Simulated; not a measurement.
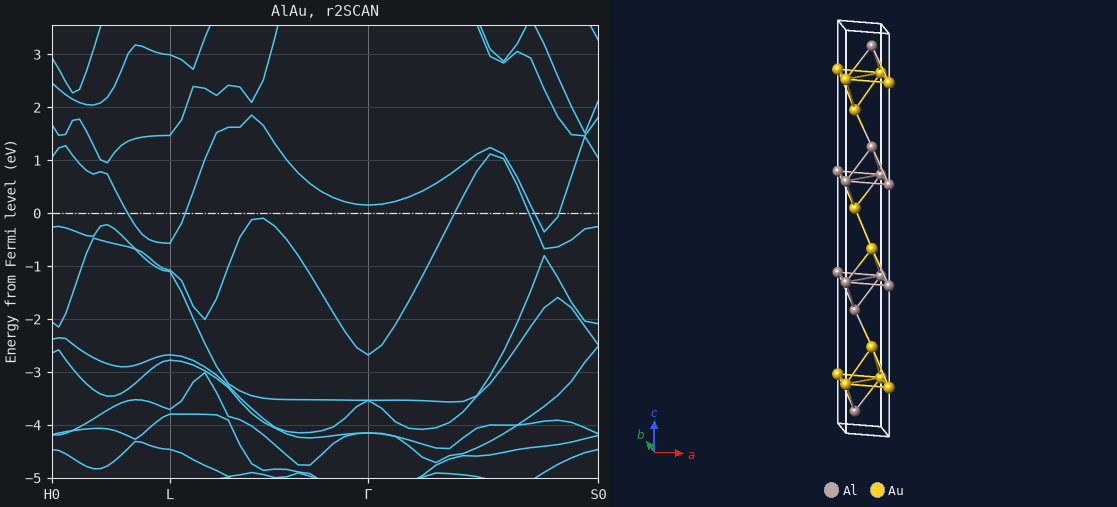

Band structure, beside the structure. Energies are counted from the Fermi level.

System: AlAu, space group R-3m, 4 atoms in the cell, a structure borrowed from another compound.

Space group R-3m:H (No. 166). a = 2.922 Å, b = 2.922 Å, c = 26.404 Å, α = 90.00°, β = 90.00°, γ = 120.00°
| atom | site | symmetry | x | y | z |
| --- | --- | --- | --- | --- | --- |
| Al | 6c | 3m | 0.6667 | 0.3333 | 0.7079 |
| Au | 6c | 3m | 0.0000 | 0.0000 | 0.8782 |

DFT with r2SCAN, PAW plane waves, no spin polarisation, 10×10×3 k mesh, 500 eV cutoff.

Q: Does this material conduct, going by its bands?

A: A metal: 2 bands cross the Fermi level along this path.

Q: On which lines of the path do bands cross the Fermi level?

A: Bands cross the Fermi level on every line of the path.

The structure was built from a prototype or by substitution, so it need not be a known phase. The atoms aren't at rest in this cell (largest force 0.7 eV/Å), so the relaxed material can differ. Spin-orbit coupling is left out, which matters for Au.

The run behind this (4 atoms in its input) took 58 s on one thread (processor not recorded). The program was a development build.
